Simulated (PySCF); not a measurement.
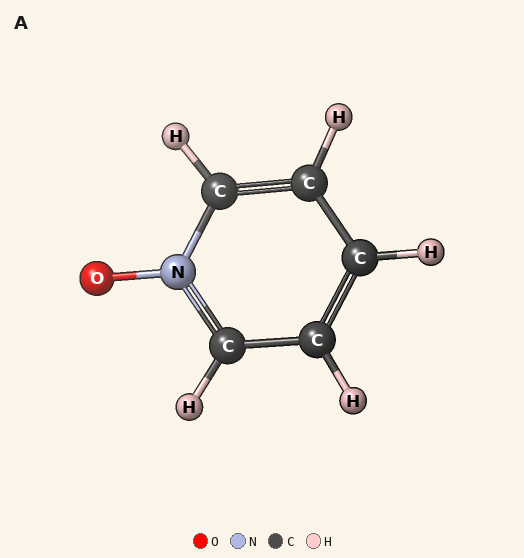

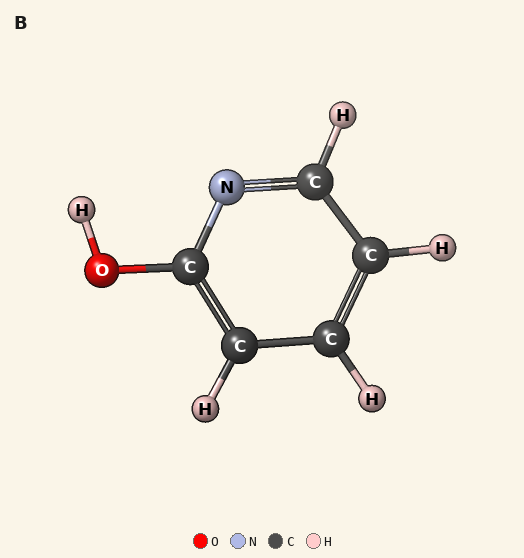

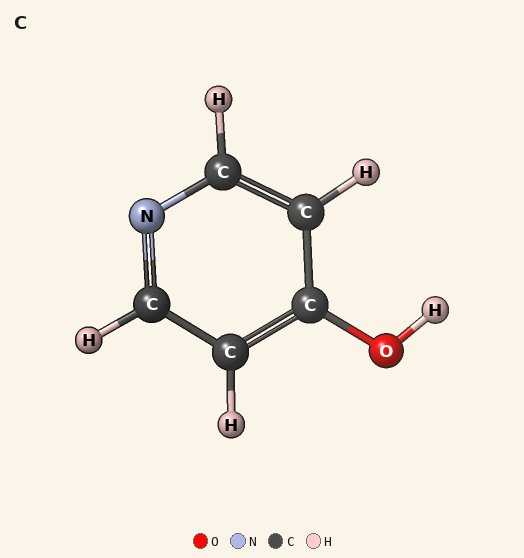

3 stationary structures of one formula. Geometries: PBE0-D3(BJ)/def2-SVP. Electronic energies: PBE0-D3(BJ)/def2-SVP (PySCF 2.14.0), without zero-point energy. No frequency run is at hand to confirm each as a minimum.

Question: Which is lowest in energy, and by how much?

Answer: B is lowest; C lies 0.356 eV above it, A lies 2.049 eV above it. A is `[O-][n+]1ccccc1`, B is `Oc1ccccn1`, C is `Oc1ccncc1`.

Run times: 3 timed runs behind this (PBE0-D3(BJ)/def2-SVP geometry optimisation; inputs of 12 atoms) took 26 to 31 s of wall time each, on one thread (processor not recorded).
